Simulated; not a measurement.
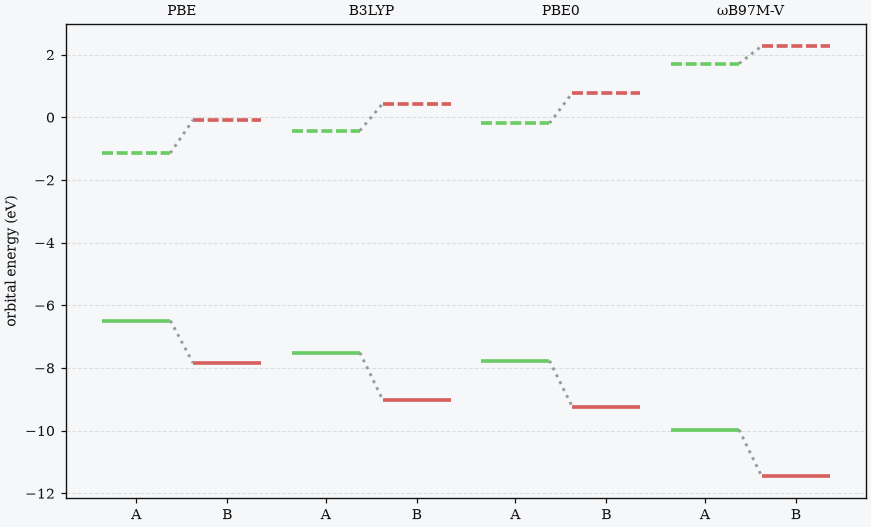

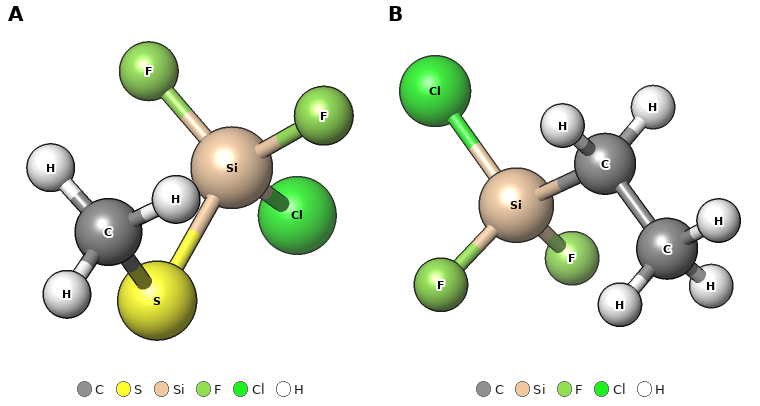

One change: A, CH₃ClF₂SSi (SMILES CS[Si](F)(F)Cl), becomes B, C₂H₅ClF₂Si (SMILES CC[Si](F)(F)Cl). CH₃S (bound through S) on Si is replaced by C₂H₅. HOMO (solid) and LUMO (dashed) computed in def2-TZVPP at PBE0-D4/def2-TZVP geometries, both minima by their frequencies, gas phase. Empty levels above zero depend strongly on the basis.

What does the change do to HOMO and LUMO?

PBE: the HOMO falls by 1.36 eV, the LUMO rises by 1.06 eV, and the separation goes from 5.35 to 7.76 eV. B3LYP: the HOMO falls by 1.50 eV, the LUMO rises by 0.86 eV, and the separation goes from 7.08 to 9.45 eV. PBE0: the HOMO falls by 1.47 eV, the LUMO rises by 0.96 eV, and the separation goes from 7.58 to 10.01 eV. ωB97M-V: the HOMO falls by 1.49 eV, the LUMO rises by 0.56 eV, and the separation goes from 11.69 to 13.74 eV.

Do the functionals agree on the effect?

They agree on the direction for both levels; the HOMO shift lies between −1.50 and −1.36 eV and the LUMO shift between 0.56 and 1.06 eV, while the separations themselves differ by up to 6.3 eV between functionals.

Known limits of this run: one conformer of each flexible molecule.
